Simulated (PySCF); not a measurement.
# C₂H₈GeN₂OSi: a tour of settings

Which settings matter for C₂H₈GeN₂OSi (`C[NH][Ge@H]([C]#N)[O][SiH3]`)?

Programs: PySCF 2.14.0, with density-fitted response routines of our own. Each step states its level of theory. These are calculated values for one molecule, in the gas phase or a continuum, unless marked as measured. Atoms count from 0, in the outputs and in this text.

## (1) Starting geometry

15 atoms, charge 0, multiplicity 1; geometry from: GFN2-xTB.

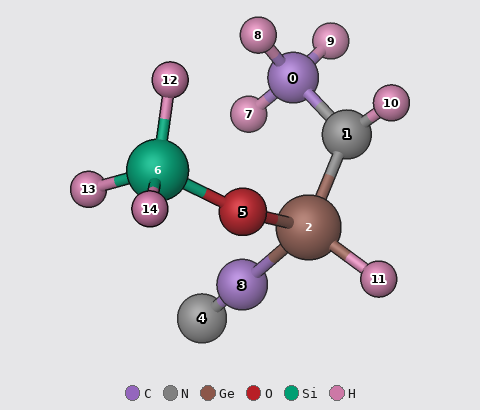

The starting geometry (carbon purple, nitrogen grey, germanium brown, oxygen red, silicon teal, hydrogen pink), atoms numbered.

## (2) Shielding tensors: WP04/aug-cc-pVDZ

Job settings and geometry (Å):

```
{"job": {"kind": "nmr", "xc": "WP04", "basis": "aug-cc-pVDZ", "pop": false, "grid": 4}, "charge": 0, "multiplicity": 1}
C     -1.860270    -0.853522     0.717163
N     -1.244872     0.330291     1.303662
Ge     0.019196     1.299516     0.458733
C     -0.659667     1.637905    -1.315118
N     -1.048920     1.830579    -2.373374
O      1.554630     0.507353     0.228564
Si     2.362419    -0.768432    -0.378137
H     -2.038822    -0.663582    -0.341397
H     -1.237949    -1.750289     0.805639
H     -2.819129    -1.042296     1.202417
H     -1.118732     0.216236     2.300853
H      0.343158     2.549285     1.218909
H      2.046918    -1.938462     0.448043
H      1.945918    -1.002225    -1.761026
H      3.751707    -0.344368    -0.249085
```

Method: GIAO WP04/aug-cc-pVDZ NMR shielding, non-relativistic, gas phase.

On the command line:

```sh
OMP_NUM_THREADS=1 python probes_run.py task.json out
```

One launch serves the whole session: the jobs run in the order shown.

Standard output:

```text
coarse grid: 59384 points
cycle   1  E = -2652.2190721761  dE =  2.335e-01  |g| = 1.278e+00  |ddm| = 1.198e+01
cycle   2  E = -2650.9637737752  dE =  1.255e+00  |g| = 2.682e+00  |ddm| = 6.704e+00
cycle   3  E = -2652.5169717915  dE = -1.553e+00  |g| = 3.830e-01  |ddm| = 4.886e+00
cycle   4  E = -2652.5381522098  dE = -2.118e-02  |g| = 2.565e-01  |ddm| = 1.014e+00
cycle   5  E = -2652.5503004792  dE = -1.215e-02  |g| = 1.057e-01  |ddm| = 4.821e-01
cycle   6  E = -2652.5527281781  dE = -2.428e-03  |g| = 2.788e-02  |ddm| = 1.932e-01
cycle   7  E = -2652.5528969242  dE = -1.687e-04  |g| = 6.097e-03  |ddm| = 5.514e-02
cycle   8  E = -2652.5529052570  dE = -8.333e-06  |g| = 1.298e-03  |ddm| = 1.504e-02
final grid: 326000 points
cycle   9  E = -2652.5529680427  dE =  5.526e-08  |g| = 1.803e-03  |ddm| = 2.326e-02
cycle  10  E = -2652.5529663647  dE =  1.678e-06  |g| = 3.313e-03  |ddm| = 8.610e-03
cycle  11  E = -2652.5529685728  dE = -2.208e-06  |g| = 9.971e-04  |ddm| = 5.445e-03
cycle  12  E = -2652.5529687966  dE = -2.238e-07  |g| = 1.065e-04  |ddm| = 1.456e-03
cycle  13  E = -2652.5529687989  dE = -2.331e-09  |g| = 2.456e-05  |ddm| = 2.375e-04
cycle  14  E = -2652.5529687990  dE = -1.282e-10  |g| = 6.140e-06  |ddm| = 5.761e-05
converged SCF energy = -2652.5529687990

GIAO shielding tensors (ppm)
atom      isotropic    diamagn.    paramagn.     s11        s22        s33       span
  0 C      154.660     183.611     -28.950    134.150    143.098    186.733     52.583
  1 N      215.124     277.000     -61.876    190.151    208.314    246.908     56.757
  2 Ge    1560.827    2757.137   -1196.310   1432.334   1595.733   1654.413    222.079
  3 C       75.801     267.634    -191.834    -33.766    -28.268    289.436    323.202
  4 N      -41.453     313.509    -354.962   -232.107   -206.104    313.851    545.958
  5 O      292.473     393.837    -101.364    237.803    313.050    326.567     88.763
  6 Si     443.672     879.584    -435.912    409.813    419.973    501.229     91.416
  7 H       29.111      29.373      -0.262     25.134     28.507     33.693      8.558
  8 H       29.156      26.643       2.513     24.234     27.651     35.582     11.348
  9 H       29.206      31.254      -2.048     24.484     26.993     36.142     11.658
 10 H       30.946      35.259      -4.312     23.240     29.364     40.235     16.995
 11 H       27.080      23.339       3.740     20.223     21.668     39.347     19.124
 12 H       27.537      31.014      -3.478     23.648     26.358     32.604      8.956
 13 H       27.418      31.104      -3.687     23.795     26.323     32.135      8.340
 14 H       27.607      27.819      -0.211     23.657     25.674     33.491      9.834
```

Run time: 5 min. Hardware: 1 thread, shared host.

The references, computed at this level on geometries of the same kind, shield at (ppm): 1H TMS 32.21, 13C TMS 188.1, 29Si TMS 400.4, 15N NH3 258.0, 17O H2O 326.3. Their shielding less the atom's gives the shift. The references are single molecules in the gas phase, so shifts against H2O, NH3, PH3, H3PO4 or CFCl3 are not on the usual liquid scales and can be off by tens of ppm. Atoms listed in one row are averaged.

```
        atoms                                environment  σ (ppm)  δ (ppm)
           C3                             nitrile carbon     75.8    112.3
           C0                  methyl carbon bonded to N    154.7     33.4
          H11  hydrogen on a germanium bonded to C, N, O    27.08     5.13
H12, H13, H14          hydrogen on a silicon bonded to O    27.52     4.69
   H7, H8, H9    hydrogen on a methyl carbon bonded to N    29.16     3.05
          H10     hydrogen on a nitrogen bonded to C, Ge    30.95     1.26
           N4                           nitrile nitrogen    -41.5    299.5
           N1                nitrogen bonded to C, Ge, H    215.1     42.9
          Ge2             germanium bonded to C, N, O, H     1561        –
           O5                    oxygen bonded to Ge, Si    292.5     33.8
          Si6                   silicon bonded to O, 3 H    443.7    -43.3
```

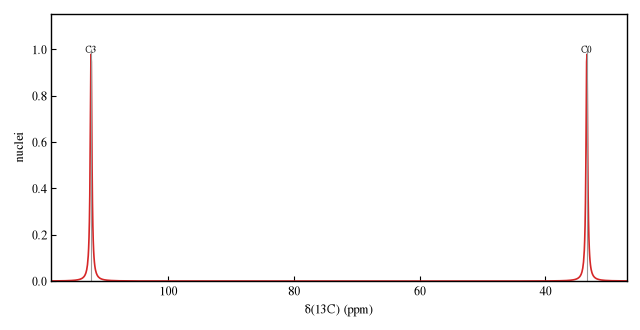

13C lines at the computed shifts, without couplings. Lines are broadened to a width of 0.32 ppm (Lorentzian).

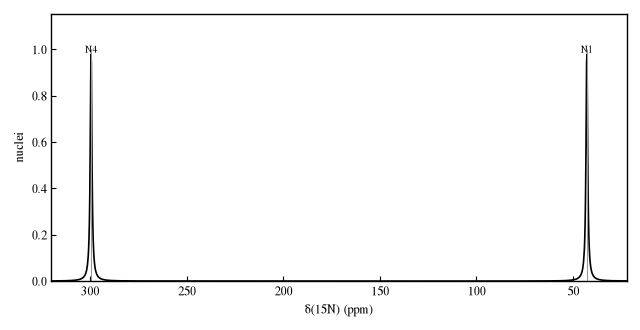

15N lines at the computed shifts, without couplings. Lines are broadened to a width of 1 ppm (Lorentzian).

The fields below are evaluated on a grid from the run's orbitals.

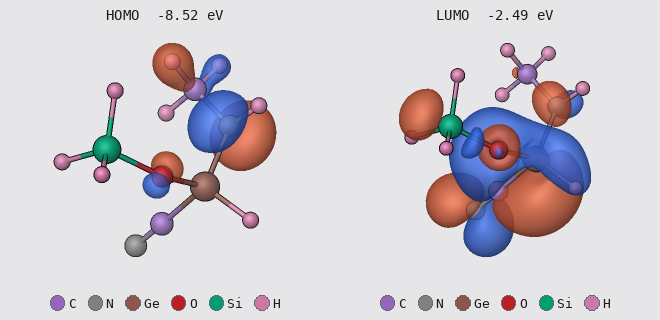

Frontier orbitals at WP04/aug-cc-pVDZ; each surface holds 70 % of the orbital's density, blue and red mark the sign.

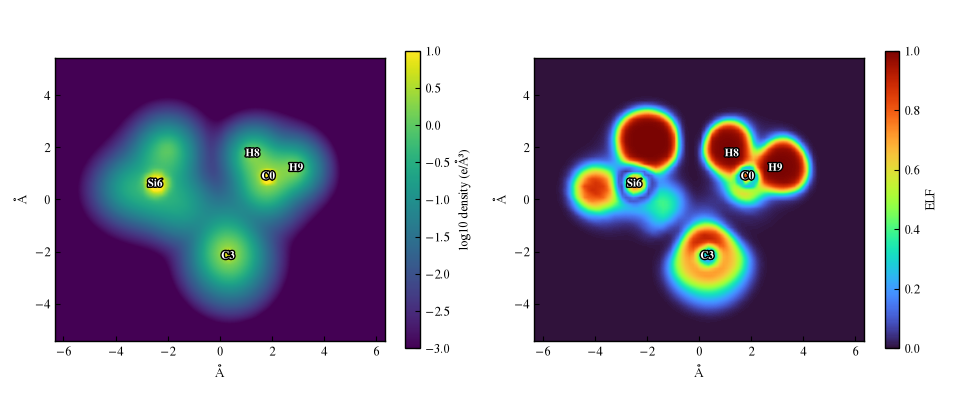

Density (left) and ELF (right) in a plane through or near 5 of the atoms.

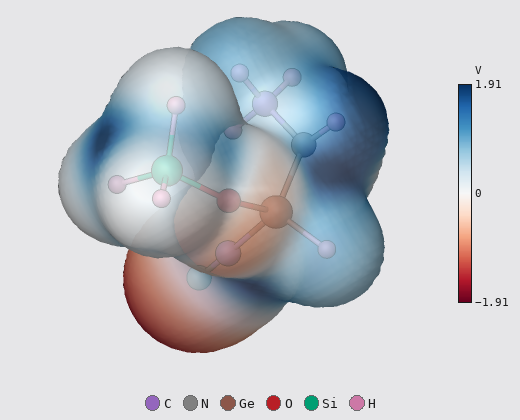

Electrostatic potential on the surface of density 0.002 e/bohr³; red is low, blue high. It runs from -1.71 V near N4 to 1.91 V near H10.

## (3) Spin-spin couplings: B97-2/ANO-RCC-VDZP

Same as in step 2 but for these lines:

```diff
@@ -1,2 +1,2 @@
-{"job": {"kind": "nmr", "xc": "WP04", "basis": "aug-cc-pVDZ", "pop": false, "grid": 4}, "charge": 0, "multiplicity": 1}
+{"job": {"kind": "j", "xc": "B97-2", "basis": "ANO-RCC-VDZP"}, "charge": 0, "multiplicity": 1}
 C     -1.860270    -0.853522     0.717163
```

Level: B97-2/ANO-RCC-VDZP indirect spin-spin coupling, non-relativistic, gas phase.

ANO-RCC is contracted for a relativistic Hamiltonian, so without one its core functions misfit and properties at heavier nuclei are off.

Standard output:

```text
coarse grid: 59384 points
cycle   1  E = -2619.2716573680  dE =  7.443e-01  |g| = 1.044e+00  |ddm| = 5.213e+00
cycle   2  E = -2618.7353936355  dE =  5.363e-01  |g| = 1.963e+00  |ddm| = 2.532e+00
cycle   3  E = -2619.4576726653  dE = -7.223e-01  |g| = 2.632e-01  |ddm| = 1.938e+00
cycle   4  E = -2619.4697142120  dE = -1.204e-02  |g| = 1.141e-01  |ddm| = 3.334e-01
cycle   5  E = -2619.4717878185  dE = -2.074e-03  |g| = 5.491e-02  |ddm| = 1.296e-01
cycle   6  E = -2619.4724268389  dE = -6.390e-04  |g| = 1.002e-02  |ddm| = 5.122e-02
cycle   7  E = -2619.4724472379  dE = -2.040e-05  |g| = 3.108e-03  |ddm| = 1.251e-02
cycle   8  E = -2619.4724492665  dE = -2.029e-06  |g| = 7.400e-04  |ddm| = 3.800e-03
final grid: 123552 points
cycle   9  E = -2619.4727389402  dE =  4.302e-08  |g| = 9.670e-04  |ddm| = 1.836e-03
cycle  10  E = -2619.4727386479  dE =  2.923e-07  |g| = 1.521e-03  |ddm| = 2.116e-03
cycle  11  E = -2619.4727390927  dE = -4.448e-07  |g| = 3.100e-04  |ddm| = 1.438e-03
cycle  12  E = -2619.4727391114  dE = -1.872e-08  |g| = 4.982e-05  |ddm| = 2.584e-04
cycle  13  E = -2619.4727391120  dE = -5.471e-10  |g| = 6.060e-06  |ddm| = 4.779e-05
converged SCF energy = -2619.4727391120

Indirect spin-spin couplings (Hz)
  i      j    bonds     total        FC       PSO       DSO        SD
  0 C    1 N    1    -23.150   -22.322    -0.130    -0.123    -0.575
  0 C    3 C    3      0.596     0.584    -0.024     0.036         -
  0 C    5 O    3      0.454     0.470    -0.034     0.018         -
  0 C    6 Si   4     -0.236    -0.257     0.006     0.003     0.011
  0 C    7 H    1    104.365   102.911     0.566     0.887         -
  0 C    8 H    1    109.810   108.364     0.619     0.828         -
  0 C    9 H    1    109.040   107.668     0.604     0.768         -
  0 C   10 H    2     -0.559    -0.820     0.487    -0.226         -
  0 C   11 H    3      6.471     7.045     0.229    -0.804         -
  0 C   12 H    5      0.606     0.527    -0.063     0.142         -
  1 N    3 C    2     -5.724    -5.737    -0.003     0.010     0.006
  1 N    4 N    3      0.292     0.369    -0.061    -0.013    -0.004
  1 N    5 O    2      1.521     1.064     0.174    -0.028     0.310
  1 N    6 Si   3      0.015     0.041    -0.014    -0.016     0.004
  1 N    7 H    2      0.150     0.469    -0.214    -0.077    -0.027
  1 N    8 H    2      0.587     0.791    -0.201    -0.016     0.013
  1 N    9 H    2     -2.050    -1.800    -0.228    -0.027     0.005
  1 N   10 H    1    -57.467   -53.970    -2.589    -0.610    -0.298
  1 N   11 H    2    -13.665   -14.043     0.065     0.285     0.027
  3 C    4 N    1    -97.845   -94.103     1.647    -0.030    -5.358
  3 C    5 O    2     -4.721    -4.775     0.045     0.009         -
  3 C    6 Si   3      0.354     0.331     0.008     0.006     0.008
  3 C    7 H    4      0.191    -0.104    -0.309     0.604         -
  3 C   10 H    3      7.048     7.441     0.277    -0.669         -
  3 C   11 H    2     19.167    19.738     0.004    -0.575         -
  3 C   13 H    4      0.381     0.240    -0.116     0.256         -
  3 C   14 H    4      0.157     0.290     0.053    -0.187         -
  4 N    5 O    3      0.121     0.163     0.019    -0.015    -0.045
  4 N   10 H    4     -0.154    -0.293    -0.102     0.214     0.027
  4 N   11 H    3     -1.212    -1.213    -0.226     0.217     0.010
  5 O    6 Si   1    -10.614    -5.897    -5.044     0.092     0.235
  5 O    7 H    4     -0.165    -0.115    -0.120     0.070         -
  5 O    8 H    4     -1.274    -1.170    -0.034    -0.070         -
  5 O    9 H    4     -0.869    -0.910    -0.153     0.194         -
  5 O   10 H    3      1.103     1.226    -0.281     0.158         -
  5 O   11 H    2    -24.028   -24.281     0.003     0.250         -
  5 O   12 H    2     -7.501    -7.500    -0.012     0.011         -
  5 O   13 H    2     -5.933    -5.951    -0.011     0.030         -
  5 O   14 H    2    -16.195   -16.128    -0.016    -0.051         -
  6 Si   8 H    5     -1.087    -1.086     0.091    -0.126     0.034
  6 Si   9 H    5     -0.503    -0.572    -0.101     0.161     0.008
  6 Si  10 H    4      0.172     0.043    -0.045     0.162     0.011
  6 Si  11 H    3     -7.780    -8.024    -0.149     0.450    -0.058
  6 Si  12 H    1   -326.575  -326.835     1.092    -0.321    -0.512
  6 Si  13 H    1   -334.184  -334.321     1.012    -0.323    -0.553
  6 Si  14 H    1   -355.185  -355.573     1.254    -0.303    -0.564
  7 H    8 H    2    -13.744   -13.834     2.007    -1.916         -
  7 H    9 H    2    -16.387   -16.309     2.065    -2.143         -
  7 H   10 H    3     13.075    13.508     2.723    -3.156         -
  7 H   11 H    4     -1.852     0.443     0.884    -3.179         -
  7 H   13 H    6      0.417     0.123    -0.331     0.625         -
  7 H   14 H    6     -0.628     0.010     0.356    -0.994         -
  8 H    9 H    2    -11.253   -11.098     2.170    -2.324         -
  8 H   10 H    3      1.307     0.932     0.772    -0.398         -
  8 H   11 H    4     -2.129    -0.321     0.949    -2.757         -
  8 H   12 H    6      1.168     0.417    -0.940     1.691         -
  8 H   13 H    6      0.257     0.067    -0.296     0.486         -
  8 H   14 H    6     -0.290     0.283     0.164    -0.737         -
  9 H   10 H    3      2.941     2.496     0.640    -0.195         -
  9 H   11 H    4      0.418     1.554     0.908    -2.045         -
  9 H   12 H    6      0.283     0.261     0.377    -0.355         -
  9 H   14 H    6     -0.200     0.330     0.552    -1.082         -
 10 H   11 H    3     -1.608    -1.154     0.153    -0.606         -
 10 H   12 H    5      0.204     0.023    -0.043     0.224         -
 10 H   13 H    5     -0.588     0.031     0.583    -1.202         -
 10 H   14 H    5     -0.655    -0.062     0.408    -1.001         -
 11 H   12 H    4     -1.194     0.043     0.612    -1.849         -
 11 H   13 H    4     -1.508    -0.026     0.687    -2.170         -
 11 H   14 H    4     -0.745    -0.218     0.390    -0.917         -
 12 H   13 H    2     11.491    12.833     0.501    -1.844         -
 12 H   14 H    2      9.942    11.524     0.576    -2.158         -
 13 H   14 H    2     10.455    12.096     0.583    -2.224         -
```

It took 2.5 min on 1 thread, shared host.

The basis is not made for couplings: without tight functions at the nuclei these values are rough.

A choice of the couplings up to four bonds, sorted by the number of bonds, with means over like pairs; isotopes 13C, 1H, 15N, 17O, 29Si:

```
   pair  bonds  J (Hz)  Fermi contact (Hz)  dihedral (°)
Si6–H12      1  -338.6              -338.9             –
  C0–H7      1   107.7               106.3             –
  C3–N4      1   -97.8               -94.1             –
 N1–H10      1   -57.5               -54.0             –
  C0–N1      1   -23.1               -22.3             –
 O5–Si6      1   -10.6                -5.9             –
 O5–H11      2   -24.0               -24.3             –
 C3–H11      2    19.2                19.7             –
  H7–H8      2   -13.8               -13.7             –
 N1–H11      2   -13.7               -14.0             –
H12–H13      2    10.6                12.2             –
 O5–H12      2    -9.9                -9.9             –
  N1–C3      2    -5.7                -5.7             –
  C3–O5      2    -4.7                -4.8             –
  N1–O5      2     1.5                 1.1             –
Si6–H11      3    -7.8                -8.0           180
 C3–H10      3     7.0                 7.4          -169
 C0–H11      3     6.5                 7.0           173
 H7–H10      3     5.8                 5.6             –
H10–H11      3    -1.6                -1.2           -45
 N4–H11      3    -1.2                -1.2             –
 O5–H10      3     1.1                 1.2            74
 H7–H11      4    -1.2                 0.6             –
H11–H12      4    -1.1                -0.1             –
```

The spin-dipole term was solved for some atoms only; pairs without it lack that part.

The response was solved for the nuclei of C, H, N, Si alone, so couplings that need other nuclei can be missing.

Quadrupole couplings from the field gradients of the same density:

```
atom  isotope  eQq/h (MHz)     η
 Ge2     73Ge         26.1  0.80
  O5      17O       -6.974  0.18
  N1      14N       -5.009  0.19
  N4      14N       -4.790  0.02
```

Shifts (WP04/aug-cc-pVDZ, unscaled) and these couplings together give the proton spectrum at 400 MHz below.

1H NMR δ 5.13 (sept, J = 1.2 Hz, 1H), 4.69 (d, J = 1.1 Hz, 3H), 3.05 (d, J = 1.2 Hz, 3H), 1.26 (br s, 1H).

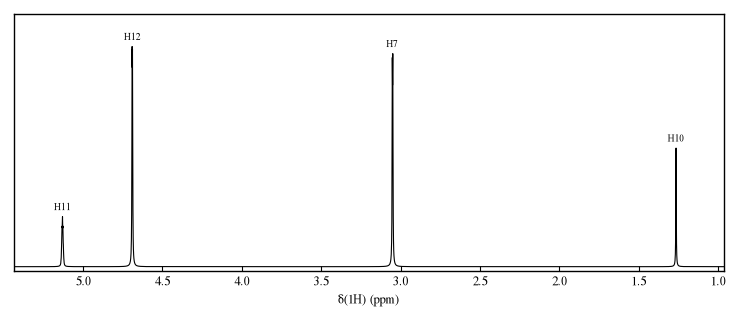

Simulated proton spectrum at 400 MHz, by exact diagonalisation of each spin system; lines 1.2 Hz wide, exchangeable protons uncoupled.

(Part 1 of 2 ends here.)
